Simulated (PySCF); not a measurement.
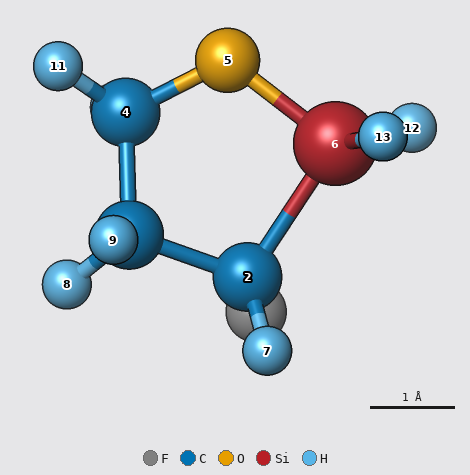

Figure 1. The structure as given in the input (ball-and-stick view, seen at a tilt; atoms are numbered from 1 in the order of the input). Bond lengths as drawn: C–C 1.52 to 1.53 Å, C–F 1.39 Å, C–H 1.09 Å, C–O 1.41 Å, C–Si 1.93 Å, H–Si 1.45 to 1.46 Å and O–Si 1.63 Å.

# Excited-state calculation, with input and output: C3H7FOSi

The run: excited-state calculation of C3H7FOSi. Method and program: TDDFT OLYP/def2-SVPD, vertical, gas phase, core orbitals frozen in the response (PySCF 2.14.0).

Some settings of this run were made unusual or wrong on purpose. The geometry comes from this level: GFN2-xTB.

### Input
```
{"job": {"kind": "uv", "xc": "OLYP", "basis": "def2-SVPD", "nstates": 6, "ntriplets": 2, "tda": false, "scf": {"level_shift": 2.0, "aux": "def2-universal-jfit", "max_cycle": 81}}, "charge": 0, "multiplicity": 1}
F      0.035182    -1.014938    -1.823652
C      0.071176    -1.058060    -0.432290
C     -1.100317    -0.262479     0.130453
C     -0.659246     1.201699     0.184455
O      0.695447     1.260595     0.579232
Si     1.585997    -0.053255     0.206236
H      0.002865    -2.117145    -0.176896
H     -1.997351    -0.379632    -0.477429
H     -1.300788    -0.618805     1.141617
H     -0.757232     1.663757    -0.803144
H     -1.241987     1.779702     0.905812
H      2.514921     0.205945    -0.882868
H      2.146945    -0.606898     1.430746
```

The first line tells a small driver script what to run in PySCF; the rest is the geometry in Å.

Run on 1 CPU thread, shared host.

Launch command:
```bash
OMP_NUM_THREADS=1 python <driver script> task.json out
```

### What the program printed
```
final grid: 105968 points
cycle   1  E = -582.2868385675  dE =  8.919e-01  |g| = 1.287e+00  |ddm| = 4.066e+00
cycle   2  E = -582.6199879023  dE = -3.331e-01  |g| = 4.405e-01  |ddm| = 1.385e+00
cycle   3  E = -582.6684868886  dE = -4.850e-02  |g| = 2.717e-01  |ddm| = 5.870e-01
cycle   4  E = -582.6866409269  dE = -1.815e-02  |g| = 1.970e-01  |ddm| = 3.345e-01
cycle   5  E = -582.6961742341  dE = -9.533e-03  |g| = 1.454e-01  |ddm| = 2.101e-01
cycle   6  E = -582.7012752309  dE = -5.101e-03  |g| = 1.107e-01  |ddm| = 1.500e-01
cycle   7  E = -582.7041554493  dE = -2.880e-03  |g| = 8.596e-02  |ddm| = 1.132e-01
cycle   8  E = -582.7058172419  dE = -1.662e-03  |g| = 6.884e-02  |ddm| = 8.501e-02
cycle   9  E = -582.7068537407  dE = -1.036e-03  |g| = 5.556e-02  |ddm| = 6.732e-02
cycle  10  E = -582.7075232630  dE = -6.695e-04  |g| = 4.444e-02  |ddm| = 5.410e-02
[... 41 cycles left out ...]
cycle  52  E = -582.7088454765  dE = -2.406e-09  |g| = 9.082e-05  |ddm| = 1.498e-04
cycle  53  E = -582.7088454784  dE = -1.877e-09  |g| = 8.022e-05  |ddm| = 1.323e-04
cycle  54  E = -582.7088454799  dE = -1.468e-09  |g| = 7.077e-05  |ddm| = 1.168e-04
cycle  55  E = -582.7088454810  dE = -1.152e-09  |g| = 6.248e-05  |ddm| = 1.040e-04
cycle  56  E = -582.7088454819  dE = -9.019e-10  |g| = 5.516e-05  |ddm| = 9.162e-05
cycle  57  E = -582.7088454826  dE = -7.045e-10  |g| = 4.893e-05  |ddm| = 8.134e-05
cycle  58  E = -582.7088454832  dE = -5.506e-10  |g| = 4.336e-05  |ddm| = 7.177e-05
cycle  59  E = -582.7088454836  dE = -4.395e-10  |g| = 3.809e-05  |ddm| = 6.363e-05
cycle  60  E = -582.7088454840  dE = -3.408e-10  |g| = 3.370e-05  |ddm| = 5.643e-05
cycle  61  E = -582.7088454842  dE = -2.673e-10  |g| = 2.987e-05  |ddm| = 5.006e-05
level shift removed, Fock matrix diagonalised once more
converged SCF energy = -582.7088454842

Static polarisability (au): isotropic 64.327, principal 58.948 61.774 72.260

Singlet excitations
state   eV       nm        f      main configurations
  1   6.0268    205.7   0.01000   H->L 0.97
  2   6.1520    201.5   0.00583   H->L+1 0.97
  3   6.3117    196.4   0.01478   H-1->L 0.90, H-1->L+1 0.08
  4   6.4249    193.0   0.00688   H-1->L+1 0.91
  5   6.8847    180.1   0.00631   H->L+2 0.98
  6   6.9493    178.4   0.01191   H->L+3 0.98

Triplet excitations (Tamm-Dancoff, eV): 5.8219 6.0396
```

### Outcome

| quantity | value |
| --- | --- |
| outcome | converged |
| total energy | −582.708845 hartree |
| HOMO | −6.47 eV |
| LUMO | −0.51 eV |
| dipole moment | 1.54 D |
| mean polarisability | 64.33 a.u. |
| lowest singlet excitation | 6.03 eV |
| wall time | 82 s |
| peak memory | 0.51 GiB |

Some settings of this run were drawn to be unusual or wrong. It converged; results that depend on the unusual settings are not reference values.

Hardware used: one thread of Arm Neoverse V1. The machine was shared with other jobs.
